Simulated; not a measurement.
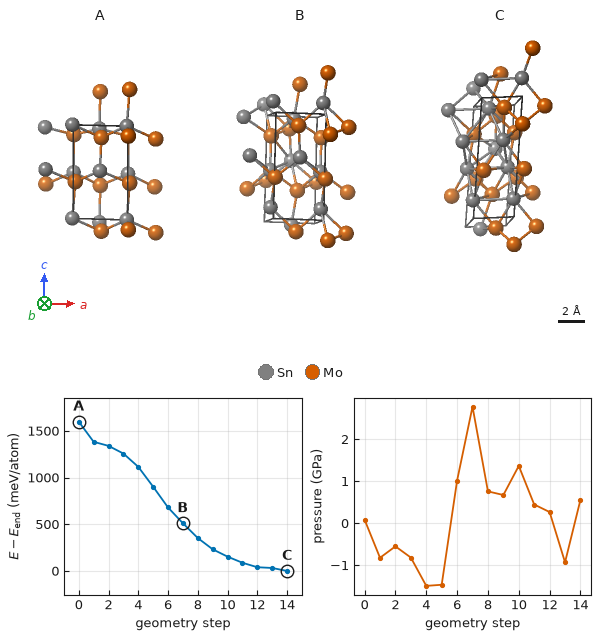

Frames of a relaxation of a crystal of SnMo (built on the zinc blende type) (coarse preliminary run), marked on the history of the run. Style: ball-and-stick. Shown: the cell of the calculation, along the b axis.

Computed with DFT PBE, scalar-relativistic, plane waves, PAW.

Input file:
```yaml
crystal:
  lattice:
    - [0.0006877164, 3.0214244622, 3.1230538123]
    - [6.2045005887, 3.0383063035, -3.1385602208]
    - [-6.3964604257, 3.2288907078, -3.3318954906]
  atoms:
    - { symbol: Sn, position: [-0.0195735846, 0.0079905746, 1.002021128] }
    - { symbol: Sn, position: [0.4782034214, 0.5149670528, 0.9664872194] }
    - { symbol: Sn, position: [0.487710306, -0.0063915274, 0.5160809858] }
    - { symbol: Sn, position: [0.0029385848, 0.5023252551, 0.4930185509] }
    - { symbol: Mo, position: [0.513920757, 0.1160543156, 0.872160992] }
    - { symbol: Mo, position: [0.0095395807, 0.6230312541, 0.8950756005] }
    - { symbol: Mo, position: [1.0334096591, 0.0985334501, 0.3939090378] }
    - { symbol: Mo, position: [0.4938512757, 0.6434896251, 0.3612464856] }
basis:
  ecutwfc: 420
kpoints:
  mp_grid: { grid: [6, 4, 4] }
hamiltonian:
  xc: pbe
scf:
  occupations: { method: gaussian, width: 0.1 }
output:
  forces: true
  stress: true
  eigenvalues: true
relax:
  adjacent_minimum: "off"
  f_tol: 0.015
  max_steps: 120
  cell: { stress_tol: 0.15 }
```

Run as
```bash
dft run input.yaml --threads 1 --pin off --max-ram 2560MiB --backend cpu --events-out ev --progress --plain --runs-dir out
```

Describe the path.

Answer. The run was cut off at its time limit before the relaxation converged, so the last structure is only a point on the way. Over 14 geometry steps the energy falls by 1599 meV per atom. The largest force component goes from 3.4 to 0.35 eV/Å. The pressure goes from 0.08 to 0.56 GPa. The largest move relative to the cell is that of Mo6, 1.64 Å along [0 1 −2]. By element the largest moves are Mo 1.64 Å, Sn 1.45 Å. The drawn cell changes as follows: a 4.345 → 3.264 Å (−24.9 %), b 7.588 → 5.414 Å (−28.7 %), c 7.902 → 9.961 Å (+26.1 %), α 108.9° → 112.2°, β 91.1° → 82.1°, γ 91.1° → 104.2°; the volume changes by −36.0 %. Some distances before and after: Sn2–Sn3 6.042 → 3.591 Å, Sn3–Mo6 5.164 → 2.932 Å, Sn1–Mo8 5.175 → 2.963 Å, Sn1–Mo8 (another image) 5.027 → 2.841 Å. New near contacts form, among them: Mo5–Mo6 (4.36 → 2.58 Å), Mo5–Mo6 (4.40 → 2.52 Å), Mo7–Mo8 (3.96 → 2.51 Å), Mo7–Mo8 (4.07 → 2.71 Å). Near contacts open, among them: Sn1–Mo6 (2.77 → 3.81 Å), Sn3–Mo8 (2.54 → 3.93 Å). Bond angles that change, for instance: Mo6–Sn2–Mo6 124.7° → 67.3°, Sn2–Mo6–Sn2 124.7° → 67.3°, Mo6–Sn2–Mo8 103.3° → 149.4°. The space group stays P1 (No. 1). From step 0 to 7: Mo6 moves most (1.07 Å), volume −21.4 %, energy −1088 meV per atom. From step 7 to 14: Sn3 moves most (0.73 Å), volume −18.5 %, energy −511 meV per atom.

Cost: the PBE cell relaxation behind this (8 atoms in its input) was stopped at its time limit after 26 min of wall time on one thread of Arm Neoverse V1, with a peak memory of 0.85 GiB. The host was shared, and the program was a development build.
